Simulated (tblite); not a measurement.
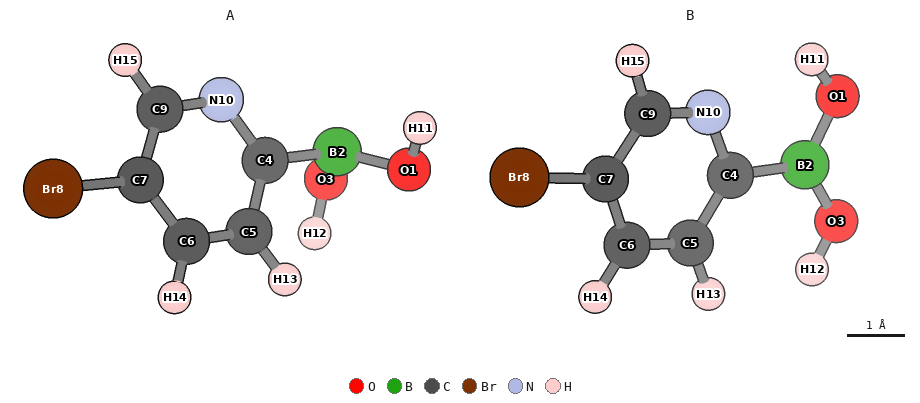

Two geometries of C$_{5}$H$_{5}$BBrNO$_{2}$, drawn at one scale. One is the start of a relaxation, the other its converged end. The picture is a ball-and-stick view, seen at a tilt.

These are results of GFN2-xTB geometry optimisation, gas phase in tblite, not measurements. 

Question: Which one is relaxed?

Answer: Structure B is the relaxed one. H11 moves most after the best rigid fit: 1.84 Å. Largest moves by element: H 1.84 Å, O 1.54 Å, N 0.64 Å, C 0.62 Å, B 0.28 Å, Br 0.23 Å. Among the contacts that change: B2–O3 1.468 → 1.348 Å, O1–B2 1.460 → 1.342 Å, C9–N10 1.349 → 1.315 Å, O3–H12 0.987 → 0.955 Å. Bond angles that change, for instance: O3–B2–C4 114.2° → 123.5°, B2–O3–H12 109.1° → 117.0°, B2–C4–C5 117.9° → 125.2°. The energy falls by 35.8 kcal/mol in 103 geometry steps. The run took 1.4 s on 1 thread of Arm Neoverse N1 (shared host).
